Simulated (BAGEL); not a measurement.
# quartet C2H2NO: levels of theory compared

Wanted: a comparison of 4 runs (UHF/STO-3G, UHF/3-21G, ROHF/6-31G*, UHF/6-31G*) of quartet C2H2NO. 

The calculation is run with BAGEL 1.2.2.

2 further runs of the same task are left out: 2 set aside as unsound or not needed.

## (1) The system as given

The species is C2H2NO (6 atoms), meant as a quartet with charge 0. As SMILES of the parent species, `C=N[C]=O`. The coordinates come from a GFN2-xTB relaxation. That shape belongs to the parent species and isn't relaxed for this state.

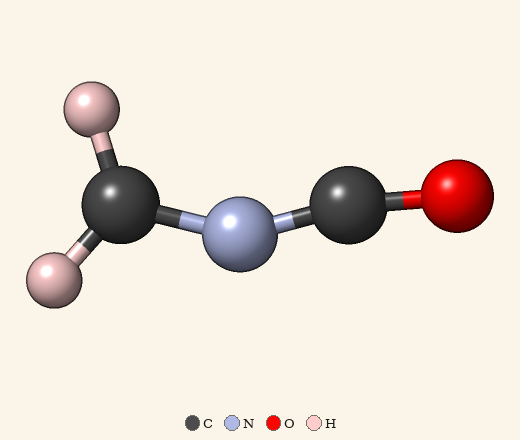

Viewed from a chosen angle; carbon dark grey, nitrogen light blue, oxygen red, hydrogen pink.

## (2) A single-point energy at UHF/STO-3G (density fitting with qzvpp-jkfit) (run 1)

Input file calc.json:

```json
{ "bagel" : [

{
  "title" : "molecule",
  "basis" : "sto-3g",
  "df_basis" : "qzvpp-jkfit",
  "angstrom" : "true",
  "geometry" : [
    { "atom" : "C", "xyz" : [   -0.324930,    0.989840,    0.115090 ] },
    { "atom" : "N", "xyz" : [    0.143300,   -0.231710,    0.279870 ] },
    { "atom" : "C", "xyz" : [    0.429890,   -1.312090,   -0.153750 ] },
    { "atom" : "O", "xyz" : [    0.767450,   -2.404910,   -0.377310 ] },
    { "atom" : "H", "xyz" : [   -0.657980,    1.339070,   -0.845860 ] },
    { "atom" : "H", "xyz" : [   -0.357730,    1.619800,    0.981960 ] }
  ]
},
{
  "title" : "uhf",
  "nopen" : 3
},
{
  "title" : "print",
  "file" : "orbitals.molden",
  "orbitals" : "true"
}

]}
```

Command:

```sh
$ BAGEL_NUM_THREADS=1 BAGEL calc.json > calc.out
```

Standard output:

```text
* using 1 threads per process

  ===============================================================
  ===============================================================

  *** Geometry ***

  { "atom" : "C", "xyz" : [     -0.614029,      1.870527,      0.217489 ] },
  { "atom" : "N", "xyz" : [      0.270798,     -0.437868,      0.528878 ] },
  { "atom" : "C", "xyz" : [      0.812374,     -2.479491,     -0.290545 ] },
  { "atom" : "O", "xyz" : [      1.450270,     -4.544621,     -0.713013 ] },
  { "atom" : "H", "xyz" : [     -1.243402,      2.530476,     -1.598444 ] },
  { "atom" : "H", "xyz" : [     -0.676012,      3.060978,      1.855635 ] },

  Number of auxiliary basis functions:      340

  Since a DF basis is specified, we compute 2- and 3-index integrals:
    o Being stored without compression. Storage requirement is 0.001 GB

  Number of basis functions:       22
  Number of electrons      :       29

    * METHOD: MOLECULE                             0.07

  *** Open-shell HF ***

  === Nuclear Repulsion ===
    98.4966331451

      * DIIS with orbital gradients will be used.

  === UHF iteration (sto-3g) ===
      0       -203.11863166          0.04049254           0.01
      1       -203.20397119          0.02895088           0.01
      2       -203.23274733          0.01518002           0.01
[... 23 lines of this table left out ...]
     26       -203.24947459          0.00000001           0.01
    * SCF iteration converged.

    * S^2 (UHF) is 3.7661

    * Permanent dipole moment:
           (    0.182570,    -0.609589,    -0.151022) a.u.

    * METHOD: UHF                                  0.34

    * METHOD: PRINT                                0.00

  ===============================================================
```

It took 0.58 s on 1 thread of Arm Neoverse V2, shared host; peak memory 0.081 GiB.

## (3) A single-point energy at UHF/3-21G (density fitting with qzvpp-jkfit) (run 2)

Input file calc.json:

```json
{ "bagel" : [

{
  "title" : "molecule",
  "basis" : "3-21g",
  "df_basis" : "qzvpp-jkfit",
  "angstrom" : "true",
  "geometry" : [
    { "atom" : "C", "xyz" : [      -0.324930,       0.989840,       0.115090 ] },
    { "atom" : "N", "xyz" : [       0.143300,      -0.231710,       0.279870 ] },
    { "atom" : "C", "xyz" : [       0.429890,      -1.312090,      -0.153750 ] },
    { "atom" : "O", "xyz" : [       0.767450,      -2.404910,      -0.377310 ] },
    { "atom" : "H", "xyz" : [      -0.657980,       1.339070,      -0.845860 ] },
    { "atom" : "H", "xyz" : [      -0.357730,       1.619800,       0.981960 ] }
  ]
},

{ "title" : "uhf", "nopen" : 3 },

{ "title" : "print", "file" : "orbitals.molden", "orbitals" : "true" }

]}
```

Command:

```sh
$ BAGEL_NUM_THREADS=1 BAGEL calc.json > calc.out
```

Standard output:

```text
* using 1 threads per process

  ===============================================================
  ===============================================================

  *** Geometry ***

  { "atom" : "C", "xyz" : [     -0.614029,      1.870527,      0.217489 ] },
  { "atom" : "N", "xyz" : [      0.270798,     -0.437868,      0.528878 ] },
  { "atom" : "C", "xyz" : [      0.812374,     -2.479491,     -0.290545 ] },
  { "atom" : "O", "xyz" : [      1.450270,     -4.544621,     -0.713013 ] },
  { "atom" : "H", "xyz" : [     -1.243402,      2.530476,     -1.598444 ] },
  { "atom" : "H", "xyz" : [     -0.676012,      3.060978,      1.855635 ] },

  Number of auxiliary basis functions:      340

  Since a DF basis is specified, we compute 2- and 3-index integrals:
    o Being stored without compression. Storage requirement is 0.004 GB

  Number of basis functions:       40
  Number of electrons      :       29

    * METHOD: MOLECULE                             0.07

  *** Open-shell HF ***

  === Nuclear Repulsion ===
    98.4966331451

      * DIIS with orbital gradients will be used.

  === UHF iteration (3-21g) ===
      0       -204.62190243          0.05268158           0.02
      1       -204.71891284          0.04209066           0.02
      2       -204.75420219          0.03197259           0.02
[... 24 lines of this table left out ...]
     27       -204.79376265          0.00000001           0.02
    * SCF iteration converged.

    * S^2 (UHF) is 3.7748

    * Permanent dipole moment:
           (    0.310328,    -1.112742,    -0.378738) a.u.

    * METHOD: UHF                                  0.72

    * METHOD: PRINT                                0.00

  ===============================================================
```

It took 0.97 s on 1 thread of Arm Neoverse V2, shared host; peak memory 0.081 GiB.

Run 3 isn't shown in full; the table further down has it.

## (4) A single-point energy at UHF/6-31G(d) (density fitting with qzvpp-jkfit, spherical functions) (run 4)

Input file input.json:

```json
{ "bagel" : [

{
  "title" : "molecule",
  "basis" : "6-31gs.json",
  "df_basis" : "qzvpp-jkfit",
  "angstrom" : true,
  "geometry" : [
    { "atom" : "C", "xyz" : [   -0.324930,    0.989840,    0.115090 ] },
    { "atom" : "N", "xyz" : [    0.143300,   -0.231710,    0.279870 ] },
    { "atom" : "C", "xyz" : [    0.429890,   -1.312090,   -0.153750 ] },
    { "atom" : "O", "xyz" : [    0.767450,   -2.404910,   -0.377310 ] },
    { "atom" : "H", "xyz" : [   -0.657980,    1.339070,   -0.845860 ] },
    { "atom" : "H", "xyz" : [   -0.357730,    1.619800,    0.981960 ] }
  ]
},
{
  "title" : "uhf",
  "nopen" : 3
},
{
  "title" : "print",
  "file" : "orbitals.molden",
  "orbitals" : true
}

]}
```

The basis set 6-31G* is read from a file made from the Basis Set Exchange's data (not shown).

Command:

```sh
$ BAGEL_NUM_THREADS=1 BAGEL input.json > input.out
```

Standard output:

```text
* using 1 threads per process

  ===============================================================
  ===============================================================

  *** Geometry ***

  { "atom" : "C", "xyz" : [     -0.614029,      1.870527,      0.217489 ] },
  { "atom" : "N", "xyz" : [      0.270798,     -0.437868,      0.528878 ] },
  { "atom" : "C", "xyz" : [      0.812374,     -2.479491,     -0.290545 ] },
  { "atom" : "O", "xyz" : [      1.450270,     -4.544621,     -0.713013 ] },
  { "atom" : "H", "xyz" : [     -1.243402,      2.530476,     -1.598444 ] },
  { "atom" : "H", "xyz" : [     -0.676012,      3.060978,      1.855635 ] },

  Number of auxiliary basis functions:      340

  Since a DF basis is specified, we compute 2- and 3-index integrals:
    o Being stored without compression. Storage requirement is 0.010 GB

  Number of basis functions:       60
  Number of electrons      :       29

    * METHOD: MOLECULE                             0.09

  *** Open-shell HF ***

  === Nuclear Repulsion ===
    98.4966331451

      * DIIS with orbital gradients will be used.

  === UHF iteration (6-31gs.json) ===
      0       -205.70431353          0.04472975           0.04
      1       -205.83796619          0.03453435           0.04
      2       -205.89274334          0.02453993           0.04
[... 26 lines of this table left out ...]
     29       -205.94469130          0.00000001           0.04
    * SCF iteration converged.

    * S^2 (UHF) is 3.7813

    * Permanent dipole moment:
           (    0.344504,    -1.229602,    -0.411216) a.u.

    * METHOD: UHF                                  1.21

    * METHOD: PRINT                                0.01

  ===============================================================
```

It took 1.5 s on 1 thread of Arm Neoverse V2, shared host; peak memory 0.081 GiB.

## (5) All runs side by side

| run | level | energy (Eh) | dipole moment (D) | ⟨S²⟩ | wall time |
| --- | --- | --- | --- | --- | --- |
| 1 | UHF/STO-3G (density fitting with qzvpp-jkfit) | -203.249475 | 1.66 | 3.766 | 0.58 s |
| 2 | UHF/3-21G (density fitting with qzvpp-jkfit) | -204.793763 | 3.09 | 3.775 | 0.97 s |
| 3 | ROHF/6-31G* (density fitting with qzvpp-jkfit, spherical functions) | -205.930892 | 3.63 | 3.750 | 1.4 s |
| 4 | UHF/6-31G* (density fitting with qzvpp-jkfit, spherical functions) | -205.944691 | 3.41 | 3.781 | 1.5 s |

## (6) Summary of results

| quantity | value |
| --- | --- |
| run 4: total energy | -205.94469 Eh |
| run 4: dipole moment | 3.41 D |
| run 4: ⟨S²⟩ | 3.781 |

The dipole moment (its size) runs from 1.66 D (UHF/STO-3G) to 3.63 D (ROHF/6-31G*). The two ends differ in method and basis. In run 1 the basis is minimal, so the values are rough. All runs together took 4.4 s, the longest 1.5 s.
